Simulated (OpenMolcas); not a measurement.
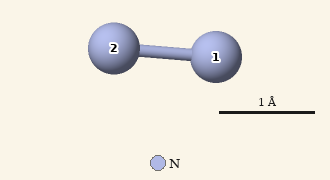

*The input geometry (ball-and-stick view, seen at a tilt; atoms are numbered from 1 in the order of the input).*

N$_{2}$ (charge +1): single-point calculation (part 1 of 2)

- system: N$_{2}$, charge +1, multiplicity 2
- method: CCSD(T)/STO-3G, ROHF (OpenMolcas 26.06)

The geometry is that of the parent species in another charge or spin state. The geometry comes from this level: PBE0-D4/def2-TZVP.

**The input**
```
&GATEWAY
BasLib=$CurrDir
Coord
2
bohr
N      0.87966751    -0.28402584     0.45315632
N     -0.87966751     0.28402584    -0.45315632
Basis=STO-3G
Group=NoSym
&SEWARD
&SCF
UHF
Charge=1
Spin=2
Thresholds=1e-10 1e-07 1e-07 1e-05
PrOrbitals=1 1
&RASSCF
FileOrb=$Project.UnaOrb
Spin=2
Nactel=1 0 0
Inactive=6
Ras2=1
OutOrbitals=Canonical
OrbListing=Nothing
&MOTRA
JobIph
Frozen=2
&CCSDT
CCT
Triples=3
Iterations=80
Accuracy=1e-08
Extrapolation=5 4
```

Hardware: 1 thread of Arm Neoverse N1, 24 GiB of memory available, shared host.

Command:
```bash
export MOLCAS_MEM=1860
pymolcas job.input > job.log
```

**Output**
```
--- Start Module: gateway ---

                                              &GATEWAY

                       available to each process: 1.9 GB of memory, 1 thread

 Basis Set     1 Label: N.STO-3G
 Basis set is read from library:.
 basistype.tbl is not found

++    Symmetry information:
      ---------------------

                    Character Table for C1

                             E
                    a        1  x, y, xy, Rz, z, xz, Ry, yz, Rx, I
--

++    Basis set information:
      ----------------------

      Basis set label: N.STO-3G.........

      Electronic valence basis set:
      ------------------
      Associated Effective Charge   7.000000 au
      Associated Actual Charge      7.000000 au
      Nuclear Model: Point charge

      Shell  nPrim  nBasis  Cartesian Spherical Contaminant
         s       6       2        X
         p       3       1        X
--

++    Molecular structure info:
      -------------------------

                    ************************************************
                    **** Cartesian Coordinates / bohr, angstrom ****
                    ************************************************

     Center  Label                x              y              z                     x              y              z
        1      N1               0.879668      -0.284026       0.453156              0.465500      -0.150300       0.239800
        2      N2              -0.879668       0.284026      -0.453156             -0.465500       0.150300      -0.239800
--

            Nuclear Potential Energy             23.79834183 au

--- Stop Module: gateway /rc=_RC_ALL_IS_WELL_ ---

--- Start Module: seward ---

                                              &SEWARD

                       available to each process: 1.9 GB of memory, 1 thread

               SEWARD will generate:
                  Multipole Moment integrals up to order  2
                  Kinetic Energy integrals
                  Nuclear Attraction integrals (point charge)
                  One-Electron Hamiltonian integrals
                  Velocity integrals
                  Orbital angular momentum around (  0.0000  -0.0000   0.0000 )
                  Velocity quadrupole around (  0.0000  -0.0000   0.0000 )
                  Two-Electron Repulsion integrals

                   Integrals are discarded if absolute value <: 1.00E-14
                   Integral cutoff threshold is set to       <: 1.00E-16

            Nuclear Potential Energy             23.79834183 au

      Basis set specifications :
      Symmetry species         a
      Basis functions           10

--- Stop Module: seward /rc=_RC_ALL_IS_WELL_ ---

--- Start Module: scf ---

                                                &SCF

                       available to each process: 1.9 GB of memory, 1 thread

++    Input section:
      --------------

      Header of the integral files:

      Cartesian coordinates in angstrom:
      -----------------------------------------------------
      No.  Label        X            Y            Z
      -----------------------------------------------------
       1   N1         0.46550000  -0.15030000   0.23980000
       2   N2        -0.46550000   0.15030000  -0.23980000
      -----------------------------------------------------
      Nuclear repulsion energy =   23.79834183
--

++    Orbital specifications:
      -----------------------

      Symmetry species               1
                                     a
      Frozen orbitals                0
      Start temperature = 0.500
      End temperature   = 0.010
      Temperature Factor= 0.460
      Deleted orbitals               0
      Total number of orbitals      10
      Number of basis functions     10
--

      Molecular charge                           1.000

++    Optimization specifications:
      ----------------------------

      SCF Algorithm: Conventional USCF
      D(i)-D(i-1) density differences are used
      Number of density matrices in core                 5
      Maximum number of NDDO SCF iterations            400
      Maximum number of HF SCF iterations              400
      Threshold for SCF energy change             1.00E-10
      Threshold for density matrix                1.00E-07
      Threshold for Fock matrix                   1.00E-07
      Threshold for linear dependence             1.00E-09
      Threshold at which DIIS is turned on        1.50E-01
      Maximum depth in the DIIS procedure                5
      Maximum depth in the BFGS Hessian update          30
      Threshold at which QNR/C2DIIS is turned on  7.50E-02
      Threshold for Norm(delta) (QNR/C2DIIS)      1.00E-05
      All orbitals punched on: UHFORB
--

      Input vectors read from INPORB
      Orbital file label: *Guess orbitals

++ Convergence information
                               UHF SCF        iterations: Energy and convergence statistics

Iter     Tot. SCF        One-elec.       Two-elec.     Energy      Max Dij or  Max Fij      DNorm      TNorm      AccCon     Time
         Energy          Energy          Energy        Change      Delta Norm                                                in Sec.
   1  -104.306649589  -184.416580543    56.311589128   0.00E+00    9.99E-02*   1.77E-01*    6.62E+00   2.77E+01   None         0.
   2  -105.927337723  -184.823169045    55.097489497  -1.62E+00*   1.99E-02*   2.57E-02*    5.05E+00   2.74E+01   EDIIS        0.
   3  -106.638351841  -184.918094110    54.481400444  -7.11E-01*   2.91E-02*   2.64E-02*    1.42E+00   2.73E+01   EDIIS        0.
   4  -106.863397292  -184.994972970    54.333233852  -2.25E-01*   3.98E-02*   3.54E-02*    8.36E-01   2.73E+01   EDIIS        0.
   5  -106.958827911  -185.038264006    54.281094269  -9.54E-02*   3.40E-02*   2.90E-02*    5.20E-01   2.73E+01   EDIIS        0.
   6  -106.960426690  -185.024291484    54.265522969  -1.60E-03*   1.27E-02*   1.09E-02*    1.75E-01   2.73E+01   EDIIS        0.

       Fermi aufbau procedure completed!
      nOcc(alpha)=    7
      nOcc(beta) =    6

   7  -106.960610287  -185.019896771    54.260944658  -1.84E-04*   3.48E-04*   6.10E-03*    6.30E-02   2.73E+01   c2DIIS       0.
   8  -106.960636665  -185.017629876    54.258651386  -2.64E-05*   1.15E-04*   8.29E-05*    1.76E-03   2.73E+01   QNRc2DIIS    0.
   9  -106.960636672  -185.017640116    54.258661618  -7.37E-09*   5.37E-05*   2.28E-05*    3.77E-04   2.73E+01   QNRc2DIIS    0.
  10  -106.960636673  -185.017633271    54.258654773  -8.16E-10*   4.86E-06    2.14E-06*    1.50E-04   2.73E+01   QNRc2DIIS    0.
  11  -106.960636673  -185.017628862    54.258650363  -6.25E-12    9.79E-08    4.52E-08     1.04E-05   2.73E+01   QNRc2DIIS    0.

       Convergence after  11 Iterations
--

 *****************************************************************************************************************************
 *                                             SCF/KS-DFT Program, Final results                                             *
 *                                                       Final Results                                                       *
 *****************************************************************************************************************************

::    Total SCF energy                               -106.9606366730
      One-electron energy                            -185.0176288619
      Two-electron energy                              54.2586503634
      Nuclear repulsion energy                         23.7983418255
      Kinetic energy (interpolated)                   104.3626391758
      Virial theorem                                    1.0248939421
      Total spin, S(S+1)                                0.7621286720
      Total spin, S                                     0.5060460586
      Max non-diagonal density matrix element           0.0000000751
      Max non-diagonal Fock matrix element              0.0000000190

      All orbitals with orbital energies smaller than  E(LUMO)+0.5 are printed

++    Molecular orbitals:
      -------------------

      Title: UHF orbitals (alpha)

      Molecular orbitals for symmetry species 1: a

          Orbital            1         2         3         4         5         6         7         8         9
          Energy          -16.1999  -16.1978   -1.9821   -1.2839   -1.1368   -1.0908   -1.0908   -0.2512   -0.2512
          Occ. No.          1.0000    1.0000    1.0000    1.0000    1.0000    1.0000    1.0000    0.0000    0.0000

--

      All orbitals with orbital energies smaller than  E(LUMO)+0.5 are printed

++    Molecular orbitals:
      -------------------

      Title: UHF orbitals (beta)

      Molecular orbitals for symmetry species 1: a

          Orbital            1         2         3         4         5         6         7         8         9
          Energy          -16.1889  -16.1876   -1.9433   -1.0679   -1.0679   -1.0626   -0.5228   -0.2206   -0.2206
          Occ. No.          1.0000    1.0000    1.0000    1.0000    1.0000    1.0000    0.0000    0.0000    0.0000

--

++    Molecular charges:
      ------------------

      Mulliken charges per centre and basis function type
      ---------------------------------------------------

                            N1                      N2
                     alpha        beta       alpha        beta
      1s           1.8493      1.7990      1.8493      1.7990
      2px          0.6100      0.2817      0.6100      0.2817
      2pz          0.5292      0.4421      0.5292      0.4421
      2py          0.5115      0.4772      0.5115      0.4772
      Total        3.5000      3.0000      3.5000      3.0000
      Total              6.5000                  6.5000

      Charge            0.5000                  0.5000

      Total electronic charge=   13.000000

      Total            charge=    1.000000
--

++    Molecular orbitals:
      -------------------

      Title: Natural orbitals

      Molecular orbitals for symmetry species 1: a

          Orbital            1         2         3         4         5         6         7         8         9        10
          Energy          -16.1944  -16.1926   -1.9626   -1.0794   -1.0794   -1.1679   -0.8300    0.5948   -0.2359   -0.2359
          Occ. No.          2.0000    2.0000    2.0000    2.0000    2.0000    1.9939    1.0000    0.0061    0.0000    0.0000

--

++    Molecular properties:
      ---------------------

      Charge (e):
                      =    1.0000
      Dipole Moment (debye):
      Origin of the operator (angstrom)=    0.0000   -0.0000    0.0000
                   X=  7.6679E-14               Y= -2.6412E-14               Z=  3.8929E-14           Total=  8.9960E-14
      Center of Charge (angstrom)
                     X=    0.00000000               Y=   -0.00000000               Z=    0.00000000
      Quadrupole Moment (debye*angstrom):
      Origin of the operator (angstrom)=    0.0000   -0.0000    0.0000
                  XX= -7.4670E+00              XY= -3.7167E-01              XZ=  5.9299E-01              YY= -8.4981E+00
                  YZ= -1.9147E-01              ZZ= -8.3126E+00
      In traceless form (debye*angstrom)
                  XX=  9.3838E-01              XY= -5.5751E-01              XZ=  8.8949E-01              YY= -6.0829E-01
                  YZ= -2.8720E-01              ZZ= -3.3009E-01
--

--- Stop Module: scf /rc=_RC_ALL_IS_WELL_ ---

--- Start Module: rasscf ---

                                              &RASSCF

                       available to each process: 1.9 GB of memory, 1 thread

      Header of the ONEINT file:
      --------------------------

      OrdInt status: non-squared

      Cartesian coordinates in angstrom:
      -----------------------------------------------------
      No.  Label        X            Y            Z
      -----------------------------------------------------
       1   N1         0.46550000  -0.15030000   0.23980000
       2   N2        -0.46550000   0.15030000  -0.23980000
      -----------------------------------------------------
      Nuclear repulsion energy =   23.79834183

++    Wave function specifications:
      -----------------------------

      Number of closed shell electrons          12
      Number of electrons in active shells       1
      Max number of holes in RAS1 space          0
      Max nr of electrons in RAS3 space          0
      Number of inactive orbitals                6
      Number of active orbitals                  1
      Number of secondary orbitals               3
      Spin quantum number                      0.5
      State symmetry                             1
--

++    Orbital specifications:
      -----------------------

      Symmetry species                           1
                                                 a
      Frozen orbitals                            0
      Inactive orbitals                          6
      Active orbitals                            1
      RAS1 orbitals                              0
      RAS2 orbitals                              1
      RAS3 orbitals                              0
      Secondary orbitals                         3
      Deleted orbitals                           0
      Number of basis functions                 10
--

++    CI expansion specifications:
      ----------------------------

      Number of CSFs                             1
      Number of determinants                     1
      Number of root(s) required                 1
      Root chosen for geometry opt.              1
      CI root used                               1

      highest root included in the CI            1
      max. size of the explicit Hamiltonian      1
--

++    Optimization specifications:
      ----------------------------

      RASSCF algorithm: Conventional
      Maximum number of macro iterations       200
      Maximum number of SX iterations          100
      Threshold for RASSCF energy            1.000E-08
      Threshold for max MO rotation          1.000E-01
      Threshold for max BLB element          1.000E-04
      Level shift parameter                  5.000E-01
      Make Quasi-Newton update
--

      The MO-coefficients are taken from the file:
      job.UnaOrb
      Title:UHF natural orbitals

      Total molecular charge    1.00
```

Time and hardware: the OpenMolcas run behind this (2 atoms in its input) took 3.9 s of wall time on one thread of Arm Neoverse N1. The machine was shared, so the time is rough.
